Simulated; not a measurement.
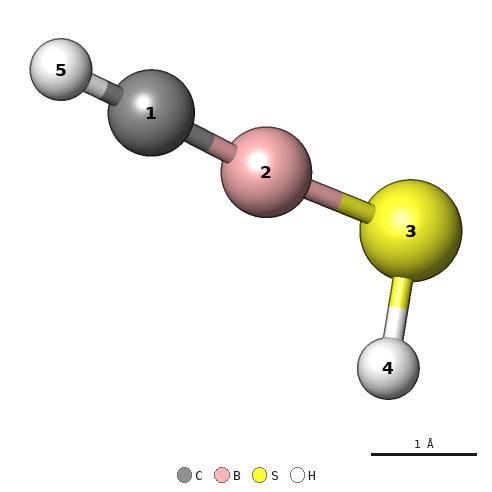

Numbered structure. The species has charge +1 and is a spin singlet. The geometry was computed by an optimisation with PBE0-D4/def2-TZVP. No frequency run is at hand to confirm it as a minimum.

Give the bond lengths.

```csv
bond,length (Å)
C1–B2,1.388
C1–H5,1.079
B2–S3,1.693
S3–H4,1.359
```

The PBE0-D4/def2-TZVP run behind this (5 atoms in its input) took 11 s on 2 threads of Arm Neoverse V1. The host was shared, so the time is rough. The program was a development build.
